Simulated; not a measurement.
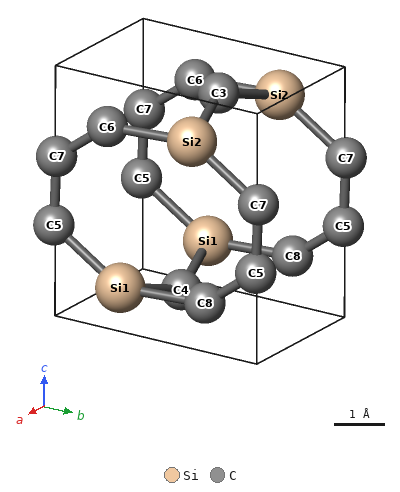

Figure 1. The input geometry (ball-and-stick view of the cell of the calculation, seen slightly off an axis; atoms are numbered from 1 in the order of the input).

# SiC3: geometry relaxation (part 1 of 3)

The run: geometry relaxation of SiC3 (P-1, 8 atoms in the cell). Method and program: DFT PBE, scalar-relativistic, plane waves, PAW.

The structure was made by swapping elements on the sites of another compound; it need not be a known phase. The run did not end well. It belongs to a series of runs on one base structure; here: the structure that the rattled Li3N type (P6/mmm, No. 191) fell into. Figures and captions count atoms from 1; the log counts them from 0 in places.

## The program's output
```
Engine: dft, aarch64-unknown-linux-gnu
Pseudopotentials: kind: paw
Pseudopotential: Si, paw, valence charge 4, recommended cutoff 420 eV (normal), Si.paw
Pseudopotential: C, paw, valence charge 4, recommended cutoff 420 eV (normal), C.paw
Functional definition: PBE
  parameter kappa = 0.804
  parameter beta = 0.06672455060314922
  exchange = pbe_x(kappa = kappa, mu = beta*pi^2/3)
  correlation = pbe_c(beta = beta)
Crystal: 8 atoms, lattice volume = 95.674 Å³
Basis set: ecut = 420 eV, 1869 PW (Γ), exchange–correlation on 60×64×72 points (8 copies of the dense FFT grid, shifted against one another)
Bands: 24, of which v1, the nominal top of the filled ones, is band 16 counted from 1 (15 counted from 0)
Symmetry: 2 space group operations
Space group: P-1 (ITA 2), of the structure as read, at distance tolerance 4.6e-5 Å
k-points: 324 of 640
Non-local potential: Si, projectors of the file, l = 0: 2, l = 1: 2, l = 2: 2
Non-local potential: C, projectors of the file, l = 0: 2, l = 1: 2, l = 2: 1
PAW form: soft (Blöchl's): semilocal exchange-correlation on the pseudo side does not see the compensation charge
PAW one-centre angular grid: Si, 110 points (default); XC on 64 Gauss nodes
PAW one-centre angular grid: C, 110 points (default); XC on 64 Gauss nodes
Initial density: superposition of atomic densities (neutral atoms: chi_scale 0, normalization atom), corrected by the library's trained network
Initial wavefunctions: pseudopotential atomic-orbital guess
Functional: x = pbe(κ = 0.804, μ = 0.2195149727645171), c = pbe(β = 0.06672455060314922)
SCF iter   1: F=—  HF=-2769.873113 eV  |F-HF|=—  |Δ(HF+E_count)|=         —  Δρ=1.45e-2  dr2=3.30e-1  ethr=1.77e-3  ⟨swp⟩=6.3  Hψ=43287  notcnv=0  defer=142
preconditioner: auto → LDOS  [metal: Δε(μ)=0.006 eV  Ē_g=11.351 eV  σ=0.100 eV  W_gap=0.03  n_scr=18 (ndim 8)  ℏωp=21.5 eV  f_vac=0.052  D(μ)=1.79/eV (n_scr^D=8)  β→1.0]
SCF iter   2: F=—  HF=-2769.833693 eV  |F-HF|=—  |Δ(HF+E_count)|=   3.94e-2  Δρ=7.74e-3  dr2=1.04e-1  ethr=1.03e-3  ⟨swp⟩=3.1  Hψ=16434  notcnv=0  defer=679
SCF iter   3: F=—  HF=-2769.811948 eV  |F-HF|=—  |Δ(HF+E_count)|=   2.17e-2  Δρ=1.55e-3  dr2=5.83e-3  ethr=3.25e-4  ⟨swp⟩=2.0  Hψ=12948  notcnv=0  defer=679
SCF iter   4: F=—  HF=-2769.811061 eV  |F-HF|=—  |Δ(HF+E_count)|=   8.87e-4  Δρ=5.54e-4  dr2=5.78e-4  ethr=1.82e-5  ⟨swp⟩=2.2  Hψ=11282  notcnv=0  defer=679
SCF iter   5: F=—  HF=-2769.810960 eV  |F-HF|=—  |Δ(HF+E_count)|=   1.01e-4  Δρ=1.98e-4  dr2=6.52e-5  ethr=1.81e-6  ⟨swp⟩=2.1  Hψ=10581  notcnv=0  defer=679
SCF iter   6: F=—  HF=-2769.810991 eV  |F-HF|=—  |Δ(HF+E_count)|=   3.06e-5  Δρ=4.70e-5  dr2=2.07e-6  ethr=2.04e-7  ⟨swp⟩=2.2  Hψ=11256  notcnv=0  defer=679
SCF iter   7: F=-2769.810991 eV  HF=-2769.810991 eV  |F-HF|=1.12e-8  |Δ(HF+E_count)|=   3.30e-7  Δρ=9.58e-6  dr2=6.15e-8  ethr=3.13e-10  ⟨swp⟩=10.1  Hψ=48529  notcnv=0
SCF 1 converged in 7 iterations: F = -2769.810991 eV  dr2 = 6.15e-8
  greatest PAW one-centre occupation: 0.695 electrons in one spin orbital (limit 2), on the C atom at site 3 (counted from 0), in its partial waves of l = 0
relax step   1: F+E_penalty+E_count = -2769.81099141 eV  Δ(F+E_penalty+E_count) = +0.000e0 eV  max|allowed force component| = 1.286e-1 eV/Å  Δτ_max = 0.0000 Å  P = +0.056 GPa  Ω = 95.674 Å³  (7 SCF iters, dr2 threshold 1.00e-7 eV, accepted)
Crystal: 8 atoms, lattice volume = 95.668 Å³
Basis set: ecut = 420 eV, 1865 PW (Γ), exchange–correlation on 60×64×72 points (8 copies of the dense FFT grid, shifted against one another)
Initial density: handed on by an earlier stage of this run
Initial wavefunctions: those handed on with the density
iter 1 solved again at ethr=2.11e-6 eV; its pass at ethr=3.10e-3 eV (dr2=6.76e-4 eV) is discarded
SCF iter   1: F=—  HF=-2769.812272 eV  |F-HF|=—  |Δ(HF+E_count)|=         —  Δρ=1.02e-3  dr2=6.61e-4  ethr=2.11e-6  ⟨swp⟩=2.0  Hψ=40167  notcnv=0
preconditioner: auto → LDOS  [metal: Δε(μ)=0.008 eV  Ē_g=11.328 eV  σ=0.100 eV  W_gap=0.05  n_scr=18 (ndim 8)  ℏωp=21.5 eV  f_vac=0.059  D(μ)=2.02/eV (n_scr^D=10)  β→1.0]
SCF iter   2: F=—  HF=-2769.812244 eV  |F-HF|=—  |Δ(HF+E_count)|=   2.82e-5  Δρ=4.37e-4  dr2=2.68e-4  ethr=2.06e-6  ⟨swp⟩=2.0  Hψ=12249  notcnv=0
SCF iter   3: F=—  HF=-2769.812163 eV  |F-HF|=—  |Δ(HF+E_count)|=   8.13e-5  Δρ=7.37e-5  dr2=7.61e-6  ethr=8.38e-7  ⟨swp⟩=2.0  Hψ=11307  notcnv=0
SCF iter   4: F=-2769.812161 eV  HF=-2769.812161 eV  |F-HF|=1.24e-7  |Δ(HF+E_count)|=   1.82e-6  Δρ=1.72e-5  dr2=2.85e-7  ethr=2.50e-9  ⟨swp⟩=4.5  Hψ=41485  notcnv=0
SCF 2 converged in 4 iterations: F = -2769.812161 eV  dr2 = 2.85e-7
relax step   2: F+E_penalty+E_count = -2769.81216085 eV  Δ(F+E_penalty+E_count) = -1.169e-3 eV  max|allowed force component| = 8.646e-2 eV/Å  Δτ_max = 0.0075 Å  P = -0.014 GPa  Ω = 95.668 Å³  energy of the carried Pulay correction = +1.235e-5 eV  (4 SCF iters, dr2 threshold 8.00e-7 eV, accepted)
[... from here on the SCF iterations and repeated set-up lines of each step are left out, up to the last step ...]
SCF 3 converged in 4 iterations: F = -2769.812890 eV  dr2 = 2.18e-7
relax step   3: F+E_penalty+E_count = -2769.81288983 eV  Δ(F+E_penalty+E_count) = -7.290e-4 eV  max|allowed force component| = 2.114e-2 eV/Å  Δτ_max = 0.0023 Å  P = -0.020 GPa  Ω = 95.625 Å³  energy of the carried Pulay correction = +9.573e-5 eV  (4 SCF iters, dr2 threshold 4.67e-7 eV, accepted)
SCF 4 converged in 5 iterations: F = -2769.813102 eV  dr2 = 1.07e-8
relax step   4: F+E_penalty+E_count = -2769.81310154 eV  Δ(F+E_penalty+E_count) = -2.117e-4 eV  max|allowed force component| = 4.536e-2 eV/Å  Δτ_max = 0.0098 Å  P = -0.043 GPa  Ω = 95.710 Å³  energy of the carried Pulay correction = -7.172e-5 eV  (5 SCF iters, dr2 threshold 2.79e-8 eV, accepted)
SCF 5 converged in 5 iterations: F = -2769.813676 eV  dr2 = 1.02e-8
relax step   5: F+E_penalty+E_count = -2769.81367569 eV  Δ(F+E_penalty+E_count) = -5.742e-4 eV  max|allowed force component| = 1.047e-1 eV/Å  Δτ_max = 0.0117 Å  P = +0.064 GPa  Ω = 95.720 Å³  energy of the carried Pulay correction = -9.162e-5 eV  (5 SCF iters, dr2 threshold 1.29e-7 eV, accepted)
SCF 6 converged in 4 iterations: F = -2769.814493 eV  dr2 = 1.11e-7
relax step   6: F+E_penalty+E_count = -2769.81449265 eV  Δ(F+E_penalty+E_count) = -8.170e-4 eV  max|allowed force component| = 1.651e-1 eV/Å  Δτ_max = 0.0147 Å  P = -0.004 GPa  Ω = 95.968 Å³  energy of the carried Pulay correction = -5.784e-4 eV  (4 SCF iters, dr2 threshold 6.86e-7 eV, accepted)
SCF 7 converged in 5 iterations: F = -2769.817586 eV  dr2 = 4.91e-8
relax step   7: F+E_penalty+E_count = -2769.81758629 eV  Δ(F+E_penalty+E_count) = -3.094e-3 eV  max|allowed force component| = 2.334e-1 eV/Å  Δτ_max = 0.0227 Å  P = +0.086 GPa  Ω = 96.156 Å³  energy of the carried Pulay correction = -9.476e-4 eV  (5 SCF iters, dr2 threshold 8.00e-7 eV, accepted)
SCF 8 converged in 6 iterations: F = -2769.837514 eV  dr2 = 1.65e-7
relax step   8: F+E_penalty+E_count = -2769.83751395 eV  Δ(F+E_penalty+E_count) = -1.993e-2 eV  max|allowed force component| = 4.285e-1 eV/Å  Δτ_max = 0.0449 Å  P = +0.185 GPa  Ω = 97.055 Å³  energy of the carried Pulay correction = -2.698e-3 eV  (6 SCF iters, dr2 threshold 8.00e-7 eV, accepted)
SCF 9 converged in 7 iterations: F = -2769.985424 eV  dr2 = 3.82e-8
relax step   9: F+E_penalty+E_count = -2769.98542379 eV  Δ(F+E_penalty+E_count) = -1.479e-1 eV  max|allowed force component| = 9.225e-1 eV/Å  Δτ_max = 0.0957 Å  P = +0.642 GPa  Ω = 99.155 Å³  energy of the carried Pulay correction = -6.730e-3 eV  (7 SCF iters, dr2 threshold 8.00e-7 eV, accepted)
SCF 10 converged in 7 iterations: F = -2770.308441 eV  dr2 = 1.23e-7
relax step  10: F+E_penalty+E_count = -2770.30844092 eV  Δ(F+E_penalty+E_count) = -3.230e-1 eV  max|allowed force component| = 1.295e0 eV/Å  Δτ_max = 0.0966 Å  P = +1.067 GPa  Ω = 102.746 Å³  energy of the carried Pulay correction = -1.343e-2 eV  (7 SCF iters, dr2 threshold 8.00e-7 eV, accepted)
SCF 11 converged in 7 iterations: F = -2770.657372 eV  dr2 = 2.07e-7
relax step  11: F+E_penalty+E_count = -2770.65737242 eV  Δ(F+E_penalty+E_count) = -3.489e-1 eV  max|allowed force component| = 1.195e0 eV/Å  Δτ_max = 0.0514 Å  P = +1.058 GPa  Ω = 106.383 Å³  energy of the carried Pulay correction = -1.996e-2 eV  (7 SCF iters, dr2 threshold 8.00e-7 eV, accepted)
SCF 12 converged in 7 iterations: F = -2770.858792 eV  dr2 = 2.78e-7
relax step  12: F+E_penalty+E_count = -2770.85879227 eV  Δ(F+E_penalty+E_count) = -2.014e-1 eV  max|allowed force component| = 2.013e0 eV/Å  Δτ_max = 0.0991 Å  P = +1.424 GPa  Ω = 109.886 Å³  energy of the carried Pulay correction = -2.604e-2 eV  (7 SCF iters, dr2 threshold 8.00e-7 eV, accepted)
SCF 13 converged in 7 iterations: F = -2771.095082 eV  dr2 = 1.18e-7
relax step  13: F+E_penalty+E_count = -2771.09508246 eV  Δ(F+E_penalty+E_count) = -2.363e-1 eV  max|allowed force component| = 1.485e0 eV/Å  Δτ_max = 0.0772 Å  P = -1.337 GPa  Ω = 113.944 Å³  energy of the carried Pulay correction = -3.284e-2 eV  (7 SCF iters, dr2 threshold 8.00e-7 eV, accepted)
SCF 14 converged in 7 iterations: F = -2771.205627 eV  dr2 = 4.73e-8
relax step  14: F+E_penalty+E_count = -2771.20562719 eV  Δ(F+E_penalty+E_count) = -1.105e-1 eV  max|allowed force component| = 2.703e-1 eV/Å  Δτ_max = 0.0420 Å  P = +0.357 GPa  Ω = 116.101 Å³  energy of the carried Pulay correction = -3.634e-2 eV  (7 SCF iters, dr2 threshold 8.00e-7 eV, accepted)
SCF 15 converged in 7 iterations: F = -2771.088050 eV  dr2 = 5.43e-7
relax step  15: F+E_penalty+E_count = -2771.08804984 eV  Δ(F+E_penalty+E_count) = +1.176e-1 eV  max|allowed force component| = 1.641e0 eV/Å  Δτ_max = 0.0451 Å  P = -3.539 GPa  Ω = 119.435 Å³  energy of the carried Pulay correction = -4.163e-2 eV  (7 SCF iters, dr2 threshold 8.00e-7 eV, rejected (line search))
SCF 16 converged in 10 iterations: F = -2771.226582 eV  dr2 = 2.49e-11
relax step  16: F+E_penalty+E_count = -2771.22658236 eV  Δ(F+E_penalty+E_count) = -2.096e-2 eV  max|allowed force component| = 8.593e-2 eV/Å  Δτ_max = 0.0298 Å  P = +0.058 GPa  Ω = 116.791 Å³  energy of the carried Pulay correction = -3.745e-2 eV  (10 SCF iters, accepted)
SCF 17 converged in 6 iterations: F = -2771.227715 eV  dr2 = 9.42e-8
relax step  17: F+E_penalty+E_count = -2771.22771515 eV  Δ(F+E_penalty+E_count) = -1.133e-3 eV  max|allowed force component| = 8.662e-2 eV/Å  Δτ_max = 0.0184 Å  P = +0.046 GPa  Ω = 116.985 Å³  energy of the carried Pulay correction = -3.776e-2 eV  (6 SCF iters, dr2 threshold 4.62e-7 eV, accepted)
SCF 18 converged in 5 iterations: F = -2771.228984 eV  dr2 = 9.96e-8
relax step  18: F+E_penalty+E_count = -2771.22898444 eV  Δ(F+E_penalty+E_count) = -1.269e-3 eV  max|allowed force component| = 1.983e-2 eV/Å  Δτ_max = 0.0092 Å  P = -0.003 GPa  Ω = 117.052 Å³  energy of the carried Pulay correction = -3.787e-2 eV  (5 SCF iters, dr2 threshold 4.69e-7 eV, accepted)
SCF 19 converged in 5 iterations: F = -2771.229012 eV  dr2 = 7.25e-9
relax step  19: F+E_penalty+E_count = -2771.22901232 eV  Δ(F+E_penalty+E_count) = -2.788e-5 eV  max|allowed force component| = 7.947e-3 eV/Å  Δτ_max = 0.0011 Å  P = -0.007 GPa  Ω = 117.052 Å³  energy of the carried Pulay correction = -3.787e-2 eV  (5 SCF iters, dr2 threshold 2.46e-8 eV, accepted)
SCF 20 converged in 4 iterations: F = -2771.229008 eV  dr2 = 4.00e-9
relax step  20: F+E_penalty+E_count = -2771.22900834 eV  Δ(F+E_penalty+E_count) = +3.980e-6 eV  max|allowed force component| = 3.892e-3 eV/Å  Δτ_max = 0.0012 Å  P = -0.002 GPa  Ω = 117.059 Å³  energy of the carried Pulay correction = -3.788e-2 eV  (4 SCF iters, dr2 threshold 6.95e-9 eV, accepted)
SCF 21 converged in 9 iterations: F = -2771.671306 eV  dr2 = 6.61e-12
relax step  21: F+E_penalty+E_count = -2771.67130594 eV  Δ(F+E_penalty+E_count) = -4.423e-1 eV  max|allowed force component| = 4.507e-2 eV/Å  Δτ_max = 0.0000 Å  P = +2.715 GPa  Ω = 117.059 Å³  stress off target by 6.77e0 GPa  SCF on the basis re-selected at this cell (its energy is not comparable with the rows above)  (9 SCF iters)
SCF 22 converged in 7 iterations: F = -2771.829014 eV  dr2 = 2.11e-7
relax step  22: F+E_penalty+E_count = -2771.82901439 eV  Δ(F+E_penalty+E_count) = -1.577e-1 eV  max|allowed force component| = 1.930e-1 eV/Å  Δτ_max = 0.0390 Å  P = +1.925 GPa  Ω = 120.199 Å³  energy of the carried Pulay correction = -5.457e-3 eV  (7 SCF iters, dr2 threshold 8.00e-7 eV, accepted)
SCF 23 converged in 7 iterations: F = -2771.949247 eV  dr2 = 1.87e-7
relax step  23: F+E_penalty+E_count = -2771.94924742 eV  Δ(F+E_penalty+E_count) = -1.202e-1 eV  max|allowed force component| = 4.853e-1 eV/Å  Δτ_max = 0.0269 Å  P = +0.706 GPa  Ω = 123.392 Å³  energy of the carried Pulay correction = -1.082e-2 eV  (7 SCF iters, dr2 threshold 8.00e-7 eV, accepted)
SCF 24 converged in 7 iterations: F = -2772.040926 eV  dr2 = 9.78e-8
relax step  24: F+E_penalty+E_count = -2772.04092605 eV  Δ(F+E_penalty+E_count) = -9.168e-2 eV  max|allowed force component| = 2.742e-1 eV/Å  Δτ_max = 0.0231 Å  P = +0.519 GPa  Ω = 125.289 Å³  energy of the carried Pulay correction = -1.411e-2 eV  (7 SCF iters, dr2 threshold 8.00e-7 eV, accepted)
SCF 25 converged in 7 iterations: F = -2772.096385 eV  dr2 = 1.08e-7
relax step  25: F+E_penalty+E_count = -2772.09638549 eV  Δ(F+E_penalty+E_count) = -5.546e-2 eV  max|allowed force component| = 1.737e-1 eV/Å  Δτ_max = 0.0251 Å  P = +0.009 GPa  Ω = 126.763 Å³  energy of the carried Pulay correction = -1.669e-2 eV  (7 SCF iters, dr2 threshold 8.00e-7 eV, accepted)
SCF 26 converged in 6 iterations: F = -2772.091236 eV  dr2 = 5.77e-7
relax step  26: F+E_penalty+E_count = -2772.09123592 eV  Δ(F+E_penalty+E_count) = +5.150e-3 eV  max|allowed force component| = 3.265e-1 eV/Å  Δτ_max = 0.0533 Å  P = +1.213 GPa  Ω = 126.573 Å³  energy of the carried Pulay correction = -1.679e-2 eV  (6 SCF iters, dr2 threshold 8.00e-7 eV, rejected (line search))
Crystal: 8 atoms, lattice volume = 127.073 Å³
Basis set: ecut = 420 eV, 2481 PW (Γ), exchange–correlation on 72×60×72 points (8 copies of the dense FFT grid, shifted against one another)
iter 1 solved again at ethr=1.23e-4 eV; its pass at ethr=3.10e-3 eV (dr2=3.95e-2 eV) is discarded
```

Cost: the PBE cell relaxation behind this (8 atoms in its input) was stopped at its time limit after 42 min of wall time on one thread of Arm Neoverse N1, with a peak memory of 0.95 GiB. The command was `dft run input.yaml --threads 1 --pin off --max-ram 2560MiB --backend cpu --events-out ev --progress --plain --runs-dir out`. The host was shared, and the program was a development build.
